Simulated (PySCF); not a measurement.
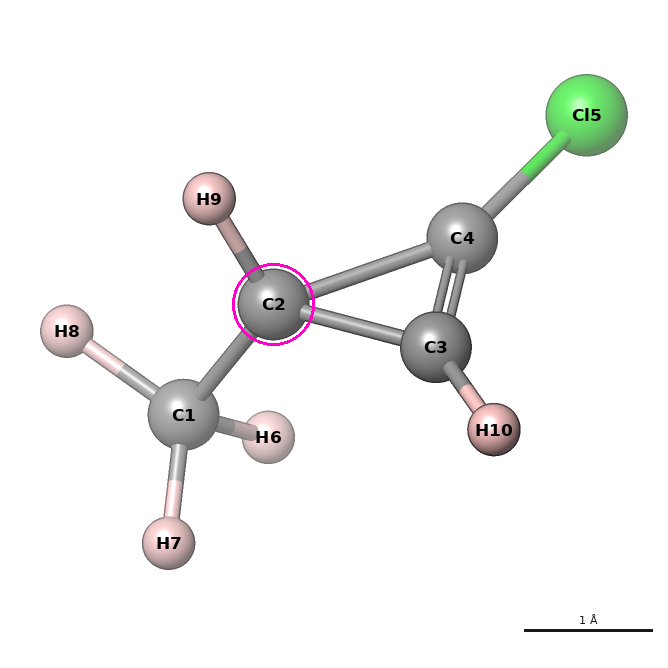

Orthographic view. Depth is shown by fading: the farther an atom, the more it takes the colour of the background. Geometry: a frame of a GFN2-xTB molecular-dynamics simulation, not a minimum.

> Name the neighbours of the circled atom.

The circled atom is C2; it is bonded to C1, C3, C4, H9.

> Which atom is nearest the viewer?

H10, 1.8 Å in front of the mean position.

> Which two atoms are farthest apart in space?

Cl5 and H7, 4.75 Å.

> Of C4 and Cl5, which is nearer the viewer?

C4; the bond to Cl5 points away from the viewer, so it looks shorter than its 1.74 Å.

The PBE0/pcSseg-1 NMR shielding run behind this (10 atoms in its input) took 21 s on one thread (processor not recorded).
